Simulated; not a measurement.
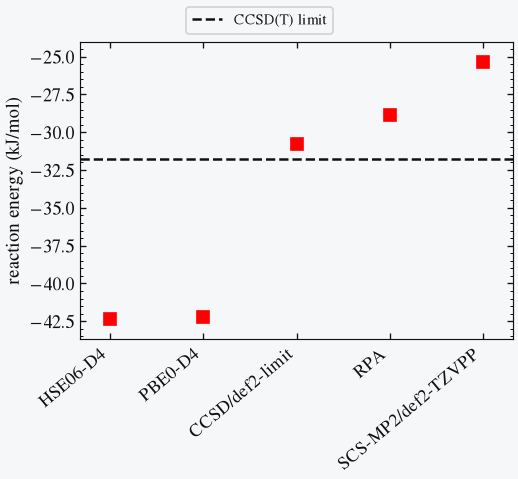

Electronic reaction energy of CH₆GaN ([CH3][GaH][NH2]) + SiH₄ ([SiH4]) → GaSiNH₆ ([NH2][GaH][SiH3]) + CH₄ (C) (SMILES in brackets) at several levels (functionals in def2-TZVPP unless a basis is named), isolated molecules at PBE0-D4 triple-zeta geometries, minima by their frequencies, no zero-point or thermal terms. The line is frozen-core CCSD(T) at the basis limit (MP2 extrapolated from triple and quadruple zeta, plus CCSD(T) less MP2 in a smaller set). RPA holds a correlation term that converges slowly with the basis, so part of the distance to the limit is basis error. The distance of SCS-MP2/def2-TZVPP to the limit includes basis error.

> What do zero-point energy and temperature add?

Zero-point change 6.7 kJ/mol; at 298.15 K and 1 bar the CCSD(T) limit plus thermal terms gives an enthalpy of reaction of −23.8 and a free energy of −23.7 kJ/mol (harmonic PBE0-D4 modes, ideal gas).

> Give the values.

```tsv
level	kJ/mol	less CCSD(T) limit
HSE06-D4	−42.3	−10.6
PBE0-D4	−42.3	−10.5
CCSD/def2-limit	−30.8	1.0
RPA	−28.9	2.9
SCS-MP2/def2-TZVPP	−25.4	6.4
CCSD(T) limit	−31.8	0.0
```

Note: no scalar relativity up to krypton; outer-core shells are correlated without core-valence functions, which makes the correlated values less sure.
